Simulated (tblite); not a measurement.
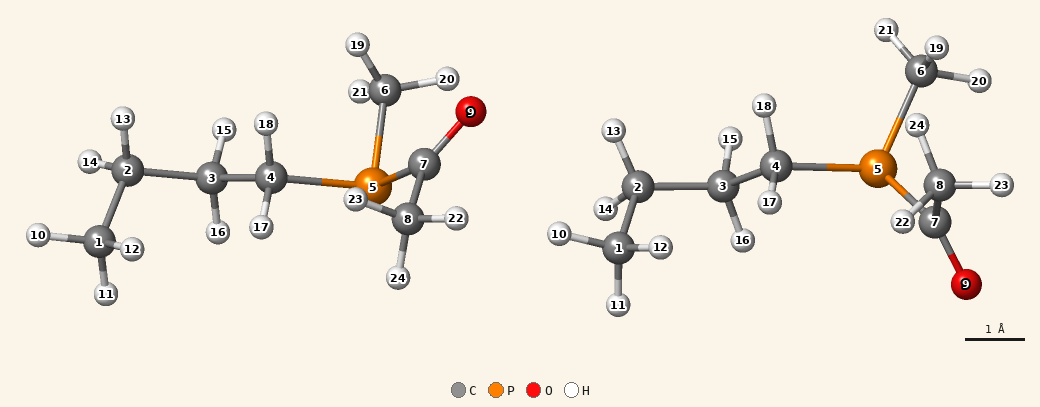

Two geometries of C₇H₁₅OP, drawn at one scale. One is the start of a relaxation, the other its converged end. The picture is a ball-and-stick view, seen from a free direction.

All numbers below come from tblite, GFN2-xTB geometry optimisation, gas phase. 

> Which of the two is the end point?

The left one is the relaxed one. Over 296 geometry steps the energy falls by 113.4 kJ/mol. O9 moves most after the best rigid fit: 3.07 Å. Largest moves by element: O 3.07 Å, H 2.62 Å, C 1.07 Å, P 0.40 Å. Among the contacts that change: C3–H15 1.136 → 1.093 Å, C2–H14 1.131 → 1.093 Å, C2–C3 1.502 → 1.530 Å, C6–H19 1.116 → 1.089 Å. Bond angles that change, for instance: C4–P5–C6 113.1° → 100.6°, C6–P5–C7 108.0° → 97.4°, C4–P5–C7 104.6° → 97.0°. Groups turn about P5–C7 by about 110°, C4–P5 by about 50°, C7–C8 by about 45°. The run took 4.2 s on 1 thread of Arm Neoverse N1, with other jobs on the host.
